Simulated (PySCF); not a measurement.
**Excited-state calculation, with input and output: C3H8O3Si**

- system: C3H8O3Si
- method: TDA B97-2/6-31G, vertical, gas phase, core orbitals frozen in the response (PySCF 2.14.0)

The geometry comes from this level: GFN2-xTB. It belongs to a series of runs on one base structure; here: B97-2/6-31G; 6 states, TDA.

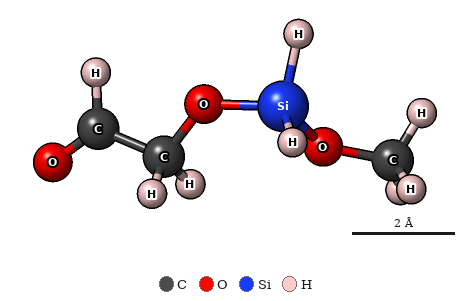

**Figure 1.** The structure as given in the input (ball-and-stick view, seen at a tilt). Bond lengths as drawn: C–C 1.51 Å, C–H 1.09 to 1.11 Å, C–O 1.20 to 1.40 Å, H–Si 1.45 to 1.47 Å and O–Si 1.62 Å.

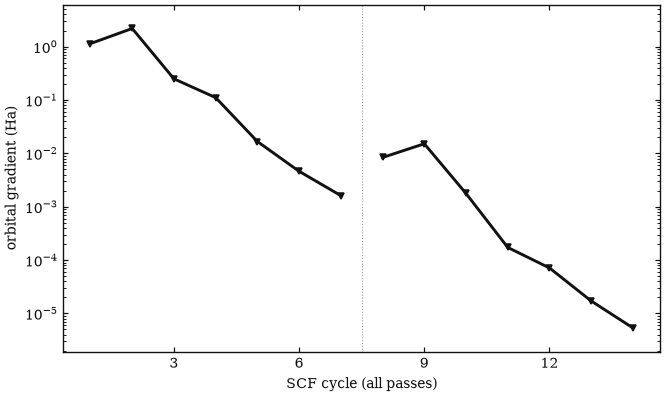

**Figure 2.** Convergence of the self-consistent field: orbital gradient against the SCF cycle. The dotted line marks the change from a coarse to the final integration grid. The first 7 cycles use a coarse grid, the final grid takes over at cycle 8, and the field converges after 14 cycles in all.

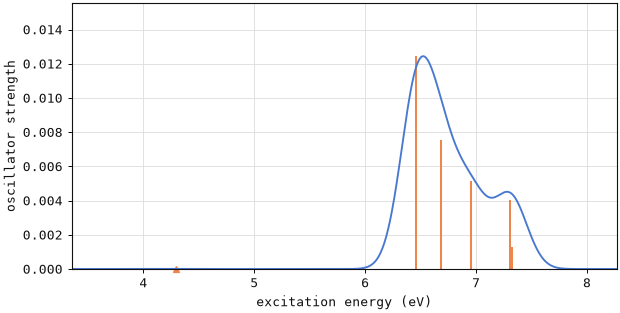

**Figure 3.** Computed excitations as sticks (degenerate states added up, dark ones marked on the axis), with a Gaussian envelope of 0.35 eV full width at half maximum, scaled to the tallest. Of the 6 states the lowest lies at 4.29 eV (f = 0.000); the strongest line is at 6.46 eV, or 192 nm (f = 0.012).

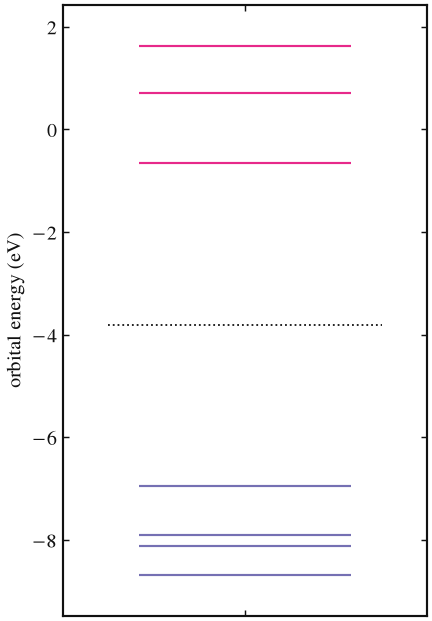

**Figure 4.** Orbital energies near the frontier; the dotted line parts filled from empty levels, and levels within 0.02 eV of each other stand side by side. Highest filled −6.95 eV, lowest empty −0.65 eV, 6.30 eV apart.

The input and output of the run follow.

## Input
```
{"job": {"kind": "uv", "xc": "B97-2", "basis": "6-31G", "nstates": 6, "ntriplets": 2, "tda": true}, "charge": 0, "multiplicity": 1}
C     -2.735671     0.687561    -0.166204
O     -1.393761     0.304968    -0.186263
Si    -0.614762    -0.749208     0.769843
O      0.902372    -0.819616     0.212207
C      1.749985     0.226196    -0.142357
C      2.958287    -0.302199    -0.868083
O      3.877409     0.363108    -1.250813
H     -3.005640     1.112338     0.803041
H     -2.883625     1.437951    -0.943390
H     -3.383553    -0.169234    -0.362226
H     -0.675182    -0.276678     2.156255
H     -1.031179    -2.130960     0.598539
H      1.234263     0.942943    -0.795044
H      2.081635     0.777409     0.747982
H      2.915008    -1.396588    -1.019883
```

The first line tells a small driver script what to run in PySCF; the rest is the geometry in Å.

Launched with:
```bash
OMP_NUM_THREADS=1 python <driver script> task.json out
```

## Output
```
coarse grid: 13104 points
cycle   1  E = -633.8118017729  dE =  1.242e+00  |g| = 1.140e+00  |ddm| = 3.659e+00
cycle   2  E = -633.1017981425  dE =  7.100e-01  |g| = 2.188e+00  |ddm| = 3.432e+00
cycle   3  E = -634.0652214775  dE = -9.634e-01  |g| = 2.491e-01  |ddm| = 2.554e+00
cycle   4  E = -634.0762160399  dE = -1.099e-02  |g| = 1.108e-01  |ddm| = 3.348e-01
cycle   5  E = -634.0785168698  dE = -2.301e-03  |g| = 1.667e-02  |ddm| = 1.123e-01
cycle   6  E = -634.0785864844  dE = -6.961e-05  |g| = 4.606e-03  |ddm| = 1.952e-02
cycle   7  E = -634.0785905455  dE = -4.061e-06  |g| = 1.614e-03  |ddm| = 5.153e-03
final grid: 122152 points
cycle   8  E = -634.0168306656  dE = -9.677e-06  |g| = 8.361e-03  |ddm| = 1.867e-02
cycle   9  E = -634.0167999222  dE =  3.074e-05  |g| = 1.512e-02  |ddm| = 1.946e-02
cycle  10  E = -634.0168436153  dE = -4.369e-05  |g| = 1.769e-03  |ddm| = 1.344e-02
cycle  11  E = -634.0168442483  dE = -6.330e-07  |g| = 1.724e-04  |ddm| = 1.559e-03
cycle  12  E = -634.0168442542  dE = -5.873e-09  |g| = 7.117e-05  |ddm| = 2.463e-04
cycle  13  E = -634.0168442554  dE = -1.166e-09  |g| = 1.710e-05  |ddm| = 8.810e-05
cycle  14  E = -634.0168442554  dE = -4.945e-11  |g| = 5.344e-06  |ddm| = 1.848e-05
converged SCF energy = -634.0168442554

Static polarisability (au): isotropic 57.001, principal 47.201 54.696 69.107

Singlet excitations
state   eV       nm        f      main configurations
  1   4.2946    288.7   0.00001   H->L 0.98
  2   6.4608    191.9   0.01244   H-1->L 0.56, H-2->L 0.42
  3   6.6838    185.5   0.00755   H-2->L 0.56, H-1->L 0.43
  4   6.9564    178.2   0.00515   H->L+1 0.97
  5   7.3038    169.8   0.00405   H-4->L 0.72, H-1->L+1 0.21
  6   7.3278    169.2   0.00127   H-1->L+1 0.73, H-4->L 0.21

Triplet excitations (Tamm-Dancoff, eV): 3.6930 5.8288
```

## Results in brief

- outcome: converged
- total energy: −634.016844 hartree
- HOMO: −6.95 eV
- LUMO: −0.65 eV
- dipole moment: 4.62 D
- mean polarisability: 57.00 a.u.
- lowest singlet excitation: 4.29 eV
- hardware: 1 CPU thread, shared host
- wall time: 7.3 s
- peak memory: 0.51 GiB

Settings noted for this run: B97-2/6-31G; 6 states, TDA.

Hardware used: one thread of Intel Xeon Platinum 8488C. The machine was shared with other jobs.
